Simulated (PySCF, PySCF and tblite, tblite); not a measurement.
# C5H4O4: conformers and averaged spectra

Which conformers does C5H4O4 (`O=CO[C@@H]1C=COC1=O`) populate, and what do their averaged NMR parameters look like?

Programs: PySCF 2.14.0 with density-fitted response routines of our own, and tblite 0.8.0. All values are computed, except where a source is named. Atoms count from 0 throughout.

## (1) The starting structure

13 atoms, charge 0, multiplicity 1; geometry from: MMFF94s geometry.

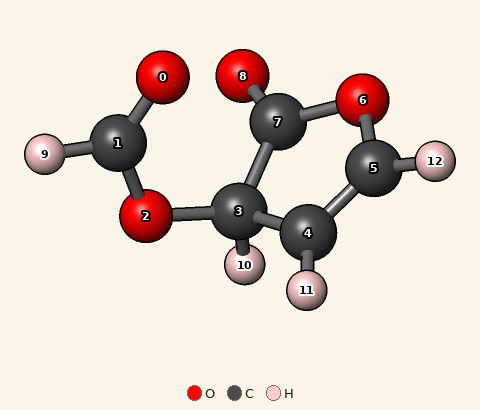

The starting geometry (oxygen red, carbon dark grey, hydrogen pink), atoms numbered.

## (2) GFN2-xTB relaxation, conformer 1

The job: settings as JSON, then the geometry in Å.

```
{"job": {"xc": "GFN2-xTB", "basis": "xTB", "kind": "relax"}, "charge": 0, "multiplicity": 1}
O      1.554900     0.600300    -1.443800
C      2.015500    -0.134700    -0.610400
O      1.387800    -0.686100     0.464000
C      0.031500    -0.282200     0.660100
C     -0.909400    -0.937900    -0.267600
C     -1.708000     0.001700    -0.772400
O     -1.487200     1.298400    -0.333700
C     -0.389300     1.184500     0.511300
O      0.139000     2.126700     1.073000
H      3.060100    -0.491200    -0.598700
H     -0.240300    -0.590200     1.687000
H     -0.947300    -1.991700    -0.505100
H     -2.511700    -0.097200    -1.471300
```

Launch:

```
$ OMP_NUM_THREADS=1 python ens_run.py task.json out
```

One launch serves the whole session.

The program printed:

```text
step      E/eV     max force
  0    -788.56726    2.623
  1    -788.66496    3.616
  2    -788.75796    0.793
  3    -788.77505    0.429
  4    -788.79012    0.359
  5    -788.79488    0.334
  6    -788.79961    0.246
  7    -788.80584    0.289
  8    -788.80783    0.148
  9    -788.80941    0.117
 10    -788.81087    0.089
 11    -788.81169    0.098
 12    -788.81335    0.104
 13    -788.81549    0.143
 14    -788.81869    0.179
 15    -788.82163    0.143
 16    -788.82359    0.101
 17    -788.82456    0.084
 18    -788.82531    0.072
 19    -788.82602    0.055
 20    -788.82648    0.052
 21    -788.82677    0.041
 22    -788.82699    0.043
 23    -788.82719    0.036
 24    -788.82719    0.036
 25    -788.82728    0.025
 26    -788.82742    0.043
 27    -788.82750    0.041
 28    -788.82761    0.035
 29    -788.82777    0.037
 30    -788.82789    0.047
 31    -788.82806    0.038
 32    -788.82821    0.047
 33    -788.82832    0.058
 34    -788.82844    0.037
 35    -788.82857    0.029
 36    -788.82866    0.022
 37    -788.82871    0.020
 38    -788.82878    0.023
 39    -788.82884    0.023
 40    -788.82890    0.021
 41    -788.82896    0.017
 42    -788.82901    0.019
 43    -788.82906    0.019
 44    -788.82911    0.020
 45    -788.82915    0.019
 46    -788.82918    0.014
 47    -788.82920    0.015
 48    -788.82922    0.011
 49    -788.82924    0.013
 50    -788.82926    0.014
 51    -788.82929    0.017
 52    -788.82931    0.015
 53    -788.82933    0.012
 54    -788.82934    0.006
 55    -788.82934    0.005
 56    -788.82935    0.005
 57    -788.82935    0.005
 58    -788.82935    0.003
```

Gain 0.262 eV; displacement 0.10 Å root mean square.

**GFN2-xTB relaxation, conformer 2**

The job: settings as JSON, then the geometry in Å.

```
{"job": {"xc": "GFN2-xTB", "basis": "xTB", "kind": "relax"}, "charge": 0, "multiplicity": 1}
O      2.292700     1.624200    -0.273400
C      2.332000     0.433400    -0.062300
O      1.307200    -0.383400     0.270400
C      0.037300     0.274300     0.207500
C     -0.941500    -0.514100     1.014300
C     -1.970500    -0.818900     0.224500
O     -1.886700    -0.393200    -1.086800
C     -0.633100     0.196500    -1.154400
O     -0.146600     0.575300    -2.212600
H      3.260100    -0.165800    -0.058300
H      0.055200     1.299200     0.577700
H     -0.842100    -0.766100     2.052700
H     -2.868400    -1.360900     0.482900
```

The program printed:

```text
step      E/eV     max force
  0    -788.48437    3.586
  1    -788.56303    4.882
  2    -788.70784    0.685
  3    -788.72030    0.409
  4    -788.73246    0.448
  5    -788.73756    0.349
  6    -788.74161    0.186
  7    -788.74615    0.233
  8    -788.74802    0.182
  9    -788.74954    0.084
 10    -788.75042    0.071
 11    -788.75088    0.067
 12    -788.75151    0.074
 13    -788.75240    0.113
 14    -788.75386    0.192
 15    -788.75554    0.203
 16    -788.75697    0.127
 17    -788.75796    0.084
 18    -788.75884    0.085
 19    -788.75984    0.129
 20    -788.76074    0.112
 21    -788.76145    0.068
 22    -788.76212    0.076
 23    -788.76297    0.109
 24    -788.76411    0.138
 25    -788.76556    0.120
 26    -788.76723    0.104
 27    -788.76891    0.093
 28    -788.77035    0.097
 29    -788.77149    0.082
 30    -788.77250    0.108
 31    -788.77254    0.363
 32    -788.77419    0.200
 33    -788.77518    0.067
 34    -788.77605    0.048
 35    -788.77686    0.059
 36    -788.77722    0.061
 37    -788.77769    0.047
 38    -788.77809    0.048
 39    -788.77841    0.051
 40    -788.77868    0.053
 41    -788.77895    0.060
 42    -788.77935    0.054
 43    -788.78005    0.064
 44    -788.78125    0.063
 45    -788.78177    0.051
 46    -788.78221    0.047
 47    -788.78250    0.042
 48    -788.78267    0.035
 49    -788.78267    0.035
 50    -788.78272    0.033
 51    -788.78286    0.042
 52    -788.78290    0.035
 53    -788.78294    0.024
 54    -788.78299    0.023
 55    -788.78300    0.009
 56    -788.78301    0.008
 57    -788.78301    0.007
 58    -788.78302    0.011
 59    -788.78302    0.005
 60    -788.78303    0.004
 61    -788.78303    0.004
```

The energy fell by 0.299 eV, and the atoms moved 0.26 Å (root mean square).

## (3) Shieldings, conformer 1: KT2/pcSseg-1 in chloroform

The job: settings as JSON, then the geometry in Å.

```
{"job": {"xc": "KT2", "basis": "pcSseg-1", "solvent": "chloroform", "kind": "nmr", "pop": true}, "charge": 0, "multiplicity": 1}
O      1.383787     0.618623    -1.358671
C      1.940506    -0.091520    -0.576744
O      1.388908    -0.645242     0.491883
C      0.010194    -0.339275     0.695527
C     -0.947326    -0.970557    -0.271047
C     -1.673528    -0.002572    -0.815847
O     -1.351599     1.251363    -0.371926
C     -0.310147     1.163536     0.483582
O      0.206029     2.092008     1.020038
H      2.996859    -0.394267    -0.631663
H     -0.186736    -0.618912     1.736739
H     -0.998349    -2.021447    -0.466854
H     -2.462988    -0.041253    -1.542691
```

The program printed:

```text
coarse grid: 12256 points
cycle   1  E = -501.0495592910  dE =  1.927e+00  |g| = 1.361e+00  |ddm| = 3.475e+00
cycle   2  E = -499.5925974549  dE =  1.457e+00  |g| = 2.955e+00  |ddm| = 3.189e+00
cycle   3  E = -501.3188032268  dE = -1.726e+00  |g| = 5.617e-01  |ddm| = 2.637e+00
cycle   4  E = -501.3761311502  dE = -5.733e-02  |g| = 2.289e-01  |ddm| = 5.301e-01
cycle   5  E = -501.3847639545  dE = -8.633e-03  |g| = 6.381e-02  |ddm| = 1.568e-01
cycle   6  E = -501.3854820942  dE = -7.181e-04  |g| = 3.290e-02  |ddm| = 6.352e-02
cycle   7  E = -501.3856720583  dE = -1.900e-04  |g| = 1.141e-02  |ddm| = 2.710e-02
cycle   8  E = -501.3856957679  dE = -2.371e-05  |g| = 2.719e-03  |ddm| = 8.542e-03
cycle   9  E = -501.3856969633  dE = -1.195e-06  |g| = 1.580e-03  |ddm| = 3.555e-03
final grid: 122360 points
cycle  10  E = -501.5435467394  dE = -3.485e-04  |g| = 1.537e-02  |ddm| = 7.073e-02
cycle  11  E = -501.5435003887  dE =  4.635e-05  |g| = 2.051e-02  |ddm| = 2.939e-02
cycle  12  E = -501.5435838507  dE = -8.346e-05  |g| = 8.796e-03  |ddm| = 2.074e-02
cycle  13  E = -501.5435999008  dE = -1.605e-05  |g| = 1.108e-03  |ddm| = 6.918e-03
cycle  14  E = -501.5436000434  dE = -1.427e-07  |g| = 7.228e-04  |ddm| = 1.119e-03
cycle  15  E = -501.5436001466  dE = -1.031e-07  |g| = 1.154e-04  |ddm| = 5.418e-04
cycle  16  E = -501.5436001487  dE = -2.072e-09  |g| = 6.638e-05  |ddm| = 1.181e-04
cycle  17  E = -501.5436001494  dE = -7.796e-10  |g| = 1.726e-05  |ddm| = 5.030e-05
converged SCF energy = -501.5436001494

GIAO shielding tensors (ppm)
atom      isotropic    diamagn.    paramagn.     s11        s22        s33       span
  0 O      -82.878     405.003    -487.882   -317.556   -184.280    253.201    570.758
  1 C       29.914     248.644    -218.730    -59.968     71.902     77.808    137.776
  2 O       98.832     400.062    -301.230    -49.811    155.485    190.823    240.633
  3 C      113.056     252.875    -139.819     83.259    123.084    132.825     49.567
  4 C       80.643     256.101    -175.459      1.083     94.975    145.871    144.789
  5 C       37.810     251.620    -213.810    -56.167     68.158    101.439    157.606
  6 O       64.885     399.706    -334.822   -106.053     92.037    208.669    314.722
  7 C       15.646     253.269    -237.623    -70.703     44.976     72.666    143.369
  8 O      -65.042     402.013    -467.054   -347.072   -168.476    320.423    667.495
  9 H       23.569      26.017      -2.448     19.189     22.818     28.700      9.511
 10 H       26.382      29.740      -3.358     22.995     25.636     30.516      7.521
 11 H       25.991      31.791      -5.801     24.444     25.932     27.597      3.153
 12 H       24.336      29.251      -4.915     22.474     23.936     26.597      4.123
```

Run time: 18 s. Hardware: 1 thread of Arm Neoverse V2, shared host; peak memory 0.67 GiB.

This run: HOMO -6.38 eV, LUMO -2.11 eV; dipole 4.90 D.

## (4) Single-point energy, conformer 1: B3LYP/def2-SVP in chloroform

The job, as its differences from that of step 3:

```diff
@@ -1,2 +1,2 @@
-{"job": {"xc": "KT2", "basis": "pcSseg-1", "solvent": "chloroform", "kind": "nmr", "pop": true}, "charge": 0, "multiplicity": 1}
+{"job": {"xc": "B3LYP", "basis": "def2-SVP", "solvent": "chloroform", "kind": "sp"}, "charge": 0, "multiplicity": 1}
 O      1.383787     0.618623    -1.358671
```

The program printed:

```text
coarse grid: 12256 points
cycle   1  E = -493.0390509689  dE =  1.973e+00  |g| = 1.254e+00  |ddm| = 4.275e+00
cycle   2  E = -492.2372146666  dE =  8.018e-01  |g| = 2.389e+00  |ddm| = 3.148e+00
cycle   3  E = -493.3154610315  dE = -1.078e+00  |g| = 3.216e-01  |ddm| = 2.312e+00
cycle   4  E = -493.3332039505  dE = -1.774e-02  |g| = 1.268e-01  |ddm| = 3.433e-01
cycle   5  E = -493.3359785160  dE = -2.775e-03  |g| = 2.479e-02  |ddm| = 9.715e-02
cycle   6  E = -493.3361073971  dE = -1.289e-04  |g| = 9.992e-03  |ddm| = 2.825e-02
cycle   7  E = -493.3361255575  dE = -1.816e-05  |g| = 3.896e-03  |ddm| = 1.036e-02
cycle   8  E = -493.3361283509  dE = -2.793e-06  |g| = 9.104e-04  |ddm| = 3.455e-03
final grid: 122360 points
cycle   9  E = -493.4467716071  dE = -3.904e-05  |g| = 5.981e-03  |ddm| = 3.303e-02
cycle  10  E = -493.4467594488  dE =  1.216e-05  |g| = 9.942e-03  |ddm| = 1.279e-02
cycle  11  E = -493.4467788784  dE = -1.943e-05  |g| = 1.131e-03  |ddm| = 8.383e-03
cycle  12  E = -493.4467791305  dE = -2.522e-07  |g| = 3.030e-04  |ddm| = 1.125e-03
cycle  13  E = -493.4467791438  dE = -1.323e-08  |g| = 1.425e-04  |ddm| = 3.064e-04
cycle  14  E = -493.4467791476  dE = -3.863e-09  |g| = 3.537e-05  |ddm| = 1.286e-04
cycle  15  E = -493.4467791478  dE = -2.310e-10  |g| = 1.221e-05  |ddm| = 3.723e-05
converged SCF energy = -493.4467791478
```

Run time: 8.8 s. Hardware: 1 thread of Arm Neoverse V2, shared host; peak memory 0.61 GiB.

In short: HOMO -7.19 eV, LUMO -1.13 eV; dipole 4.88 D.

## (5) Shieldings, conformer 2: KT2/pcSseg-1 in chloroform

The job: settings as JSON, then the geometry in Å.

```
{"job": {"xc": "KT2", "basis": "pcSseg-1", "solvent": "chloroform", "kind": "nmr", "pop": false}, "charge": 0, "multiplicity": 1}
O      2.343475     1.605435     0.372659
C      2.368070     0.443017     0.108120
O      1.320206    -0.353846    -0.054162
C      0.029624     0.240533     0.051369
C     -0.900229    -0.470504     0.984169
C     -1.977515    -0.820898     0.293410
O     -1.923922    -0.468931    -1.032344
C     -0.740445     0.137099    -1.283580
O     -0.397511     0.516618    -2.357265
H      3.279930    -0.157602    -0.030571
H      0.167736     1.302795     0.315936
H     -0.699487    -0.644020     2.020829
H     -2.874321    -1.329210     0.593700
```

The program printed:

```text
coarse grid: 12256 points
cycle   1  E = -501.0437682985  dE =  1.914e+00  |g| = 1.366e+00  |ddm| = 3.484e+00
cycle   2  E = -499.4633498120  dE =  1.580e+00  |g| = 3.036e+00  |ddm| = 3.323e+00
cycle   3  E = -501.3003515193  dE = -1.837e+00  |g| = 6.266e-01  |ddm| = 2.818e+00
cycle   4  E = -501.3735048427  dE = -7.315e-02  |g| = 2.324e-01  |ddm| = 5.639e-01
cycle   5  E = -501.3822887657  dE = -8.784e-03  |g| = 6.612e-02  |ddm| = 1.577e-01
cycle   6  E = -501.3831455125  dE = -8.567e-04  |g| = 2.929e-02  |ddm| = 6.434e-02
cycle   7  E = -501.3832878747  dE = -1.424e-04  |g| = 1.254e-02  |ddm| = 2.569e-02
cycle   8  E = -501.3833165977  dE = -2.872e-05  |g| = 2.987e-03  |ddm| = 9.580e-03
cycle   9  E = -501.3833181673  dE = -1.570e-06  |g| = 1.452e-03  |ddm| = 3.546e-03
final grid: 122360 points
cycle  10  E = -501.5408463605  dE = -3.388e-04  |g| = 1.540e-02  |ddm| = 7.314e-02
cycle  11  E = -501.5408012261  dE =  4.513e-05  |g| = 2.047e-02  |ddm| = 2.894e-02
cycle  12  E = -501.5408813590  dE = -8.013e-05  |g| = 9.735e-03  |ddm| = 2.068e-02
cycle  13  E = -501.5409003191  dE = -1.896e-05  |g| = 9.905e-04  |ddm| = 7.094e-03
cycle  14  E = -501.5409004263  dE = -1.072e-07  |g| = 6.476e-04  |ddm| = 1.005e-03
cycle  15  E = -501.5409005139  dE = -8.764e-08  |g| = 1.149e-04  |ddm| = 5.165e-04
cycle  16  E = -501.5409005164  dE = -2.463e-09  |g| = 5.632e-05  |ddm| = 1.220e-04
cycle  17  E = -501.5409005170  dE = -6.122e-10  |g| = 1.122e-05  |ddm| = 3.806e-05
converged SCF energy = -501.5409005170

GIAO shielding tensors (ppm)
atom      isotropic    diamagn.    paramagn.     s11        s22        s33       span
  0 O      -56.014     403.963    -459.976   -304.834   -158.528    295.320    600.154
  1 C       30.192     245.869    -215.677    -63.167     76.303     77.441    140.608
  2 O      110.046     399.193    -289.147    -32.458    171.500    191.095    223.553
  3 C      119.337     253.280    -133.943     84.062    133.838    140.110     56.048
  4 C       78.417     252.557    -174.140     -6.024     96.310    144.965    150.989
  5 C       38.356     251.772    -213.416    -56.060     70.405    100.723    156.783
  6 O       67.561     399.547    -331.986   -110.220    103.927    208.976    319.196
  7 C       16.163     252.165    -236.003    -69.298     44.836     72.950    142.248
  8 O      -70.808     401.660    -472.468   -357.786   -176.112    321.473    679.259
  9 H       23.179      25.729      -2.550     18.805     23.276     27.455      8.649
 10 H       24.522      31.970      -7.448     20.844     25.040     27.681      6.837
 11 H       25.854      31.558      -5.705     24.365     26.021     27.175      2.809
 12 H       24.272      28.995      -4.723     22.698     23.440     26.678      3.981
```

It took 16 s on 1 thread of Arm Neoverse V2, shared host; peak memory 0.69 GiB.

Key values: HOMO -6.43 eV, LUMO -2.27 eV; dipole 4.59 D.

## (6) Single-point energy, conformer 2: B3LYP/def2-SVP in chloroform

The job, as its differences from that of step 5:

```diff
@@ -1,2 +1,2 @@
-{"job": {"xc": "KT2", "basis": "pcSseg-1", "solvent": "chloroform", "kind": "nmr", "pop": false}, "charge": 0, "multiplicity": 1}
+{"job": {"xc": "B3LYP", "basis": "def2-SVP", "solvent": "chloroform", "kind": "sp"}, "charge": 0, "multiplicity": 1}
 O      2.343475     1.605435     0.372659
```

The program printed:

```text
coarse grid: 12256 points
cycle   1  E = -493.0380163559  dE =  1.955e+00  |g| = 1.255e+00  |ddm| = 4.253e+00
cycle   2  E = -492.1805754647  dE =  8.574e-01  |g| = 2.438e+00  |ddm| = 3.177e+00
cycle   3  E = -493.3122164141  dE = -1.132e+00  |g| = 3.551e-01  |ddm| = 2.374e+00
cycle   4  E = -493.3343399605  dE = -2.212e-02  |g| = 1.291e-01  |ddm| = 3.598e-01
cycle   5  E = -493.3372072517  dE = -2.867e-03  |g| = 2.586e-02  |ddm| = 9.602e-02
cycle   6  E = -493.3373496910  dE = -1.424e-04  |g| = 1.026e-02  |ddm| = 2.870e-02
cycle   7  E = -493.3373686868  dE = -1.900e-05  |g| = 3.999e-03  |ddm| = 1.031e-02
cycle   8  E = -493.3373716219  dE = -2.935e-06  |g| = 9.378e-04  |ddm| = 3.637e-03
final grid: 122360 points
cycle   9  E = -493.4479330429  dE = -3.484e-05  |g| = 5.797e-03  |ddm| = 2.730e-02
cycle  10  E = -493.4479209691  dE =  1.207e-05  |g| = 9.796e-03  |ddm| = 1.211e-02
cycle  11  E = -493.4479398296  dE = -1.886e-05  |g| = 1.211e-03  |ddm| = 8.163e-03
cycle  12  E = -493.4479401134  dE = -2.838e-07  |g| = 3.068e-04  |ddm| = 1.104e-03
cycle  13  E = -493.4479401279  dE = -1.452e-08  |g| = 1.219e-04  |ddm| = 2.975e-04
cycle  14  E = -493.4479401308  dE = -2.909e-09  |g| = 3.386e-05  |ddm| = 1.173e-04
cycle  15  E = -493.4479401310  dE = -2.235e-10  |g| = 1.038e-05  |ddm| = 3.621e-05
converged SCF energy = -493.4479401310
```

Wall time 8.5 s (1 thread of Arm Neoverse V2, shared host); peak memory 0.62 GiB.

Key values: HOMO -7.24 eV, LUMO -1.26 eV; dipole 4.54 D.

## (7) Averages: properties at KT2/pcSseg-1 in chloroform

The job: settings as JSON, then the geometry in Å.

```
{"job": {"study": "conf", "smiles": "O=CO[C@@H]1C=COC1=O", "search": {"seed": 9673, "n_embed": 90, "ff_keep": 18, "window": 3.0, "nmax": 10, "temps": [200, 250, 298.15, 350, 400], "t_ref": 298.15, "order": 0.002}, "level": {"nmr": {"xc": "KT2", "basis": "pcSseg-1", "solvent": "chloroform"}, "sp": {"xc": "B3LYP", "basis": "def2-SVP", "solvent": "chloroform"}}, "kind": "conf"}, "charge": 0, "multiplicity": 1}
O      1.383787     0.618623    -1.358671
C      1.940506    -0.091520    -0.576744
O      1.388908    -0.645242     0.491883
C      0.010194    -0.339275     0.695527
C     -0.947326    -0.970557    -0.271047
C     -1.673528    -0.002572    -0.815847
O     -1.351599     1.251363    -0.371926
C     -0.310147     1.163536     0.483582
O      0.206029     2.092008     1.020038
H      2.996859    -0.394267    -0.631663
H     -0.186736    -0.618912     1.736739
H     -0.998349    -2.021447    -0.466854
H     -2.462988    -0.041253    -1.542691
```

The program printed:

```text
conformer  sym    E(xTB)   E(DFT)   G(298.15 K)  weight  dipole/D
    1     C1      0.000    0.000    0.000   0.5508    4.883
    2     C1      1.068    0.581    0.121   0.4492    4.544

mean shielding (ppm) by class
class atoms           200 K      250 K   298.15 K      350 K      400 K
  0 O  0            -72.882     -71.62    -70.812     -70.21    -69.798
  1 C  1             30.018     30.031     30.039     30.045      30.05
  2 O  2            103.005    103.531    103.869     104.12    104.292
  3 C  3            115.393    115.688    115.877    116.018    116.114
  4 C  4             79.815      79.71     79.643     79.593     79.559
  5 C  5             38.013     38.039     38.055     38.067     38.076
  6 O  6              65.88     66.006     66.087     66.147     66.188
  7 C  7             15.839     15.863     15.878      15.89     15.898
  8 O  8            -67.187    -67.458    -67.632    -67.761    -67.849
  9 H  9             23.424     23.405     23.394     23.385     23.379
 10 H  10             25.69     25.602     25.546     25.505     25.476
 11 H  11             25.94     25.933     25.929     25.926     25.924
 12 H  12            24.312     24.309     24.307     24.306     24.305
```

The search (ETKDG and KDG, MMFF94s, GFN2-xTB) embedded 90 structures, kept 3 distinct ones after the force field and 2 after xTB; 2 were carried on (window 3.0 kcal/mol at the search's own energies). Energies: B3LYP/def2-SVP in chloroform with D3(BJ).

Conformer by conformer (298 K):

```csv
no.,group,mirror pair,ΔE xTB,ΔE DFT,ΔG,weight (%),μ (D),O0–C1–O2–C3 (°),C1–O2–C3–C4 (°),"A, B, C (GHz)"
1,C1,no,0.00,0.00,0.00,55.1,4.88,0,71,"2.56, 1.85, 1.54"
2,C1,no,1.07,0.58,0.12,44.9,4.54,2,-129,"3.34, 1.27, 1.01"
```

Energies in kcal/mol. ΔG holds xTB vibrations and rotation, symmetry numbers and mirror pairs.

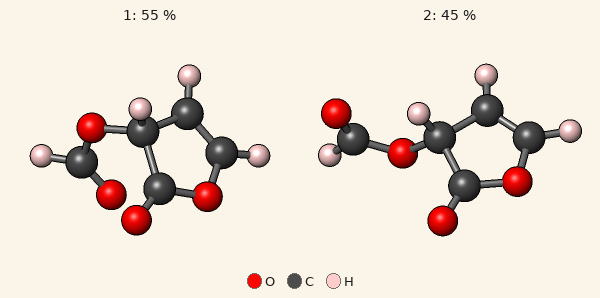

The conformers with their weights.

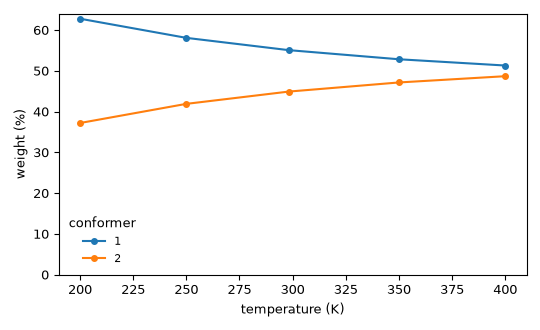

Weights against temperature.

How the weights hang on the way they are made:

```csv
scheme,1,2,mean μ (D)
DFT free energy,55,45,4.73
"DFT energy, symmetry counted",73,27,4.79
DFT energy alone,73,27,4.79
"xTB energy, symmetry counted",86,14,4.83
xTB free energy,74,26,4.79
lowest conformer only,100,0,4.88
equal weights,50,50,4.71
conformers found from three starts alone,0,100,4.54
```

Shifts against references run at the same level (¹H TMS 31.60, ¹³C TMS 186.2 ppm of shielding), by class of atoms, at 298 K:

```csv
atoms,environment,no. 1,no. 2,average
C7,ester carbonyl carbon,170.6,170.0,170.3
C1,ester carbonyl carbon,156.3,156.0,156.2
C5,alkene carbon bearing oxygen,148.4,147.9,148.2
C4,β carbon of an enol-ether or enamine type C=C,105.6,107.8,106.6
C3,"sp3 CH bonded to O, α to a carbonyl",73.2,66.9,70.3
H9,hydrogen on an ester carbonyl carbon,8.04,8.43,8.21
H12,hydrogen on an alkene carbon bearing oxygen,7.27,7.33,7.30
H10,"hydrogen on an sp3 CH bonded to O, α to a carbonyl",5.22,7.08,6.06
H11,hydrogen on a β carbon of an enol-ether or enamine type C=C,5.61,5.75,5.68
O0,ester carbonyl oxygen,-82.9 (σ),-56.0 (σ),-70.8 (σ)
O8,ester carbonyl oxygen,-65.0 (σ),-70.8 (σ),-67.6 (σ)
O6,ester alkoxy oxygen,64.9 (σ),67.6 (σ),66.1 (σ)
O2,ester alkoxy oxygen,98.8 (σ),110.0 (σ),103.9 (σ)
```

Effective distances for nuclear Overhauser effects, ⟨r⁻⁶⟩^(−1/6) over all pairs of two classes (Å): H11···H12 2.69; H10···H11 2.73; H9···H10 3.68.

## (8) Results

| quantity | value |
| --- | --- |
| conformers | 2; the first in weight is no. 1 (C1), 55 % at 298 K |
| root-mean-square dipole | 4.73 D |
| averaged ¹³C shifts (KT2/pcSseg-1 in chloroform) | 170.3, 156.2, 148.2, 106.6, 70.3 ppm |
| averaged ¹H shifts (KT2/pcSseg-1 in chloroform) | 8.21, 7.30, 6.06, 5.68 ppm |

What this shows: At 298 K conformer 1 holds 55 % of the ensemble (63 % at 200 K, 51 % at 400 K). Among conformers over 5 %, H10 differs by 1.86 ppm, while the average moves by 0.21 ppm from 200 to 400 K.
